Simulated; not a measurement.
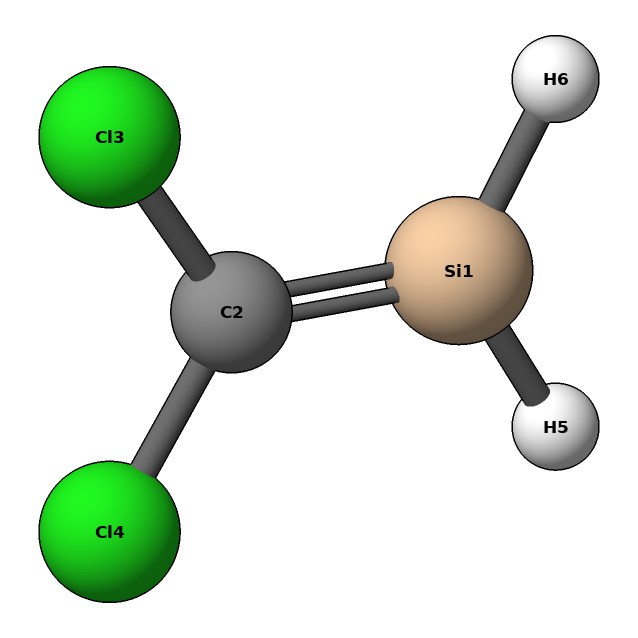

The questions are on Mulliken charges. The geometry was computed by an optimisation with PBE0-D4/def2-TZVP. No frequency run is at hand to confirm it as a minimum. Method: RKS PBE0-D4/def2-TZVP.

Give the Mulliken charges atom by atom.

| atom | value (e) |
| --- | --- |
| Si1 | 0.11 |
| C2 | −0.06 |
| Cl3 | −0.06 |
| Cl4 | −0.06 |
| H5 | 0.03 |
| H6 | 0.03 |

Mulliken values depend strongly on the basis set and can even reverse the polarity of a bond.

The PBE0-D4/def2-TZVP run behind this (6 atoms in its input) took 16 s of wall time on 2 threads of Arm Neoverse V2. The host was shared, and the program was a development build.
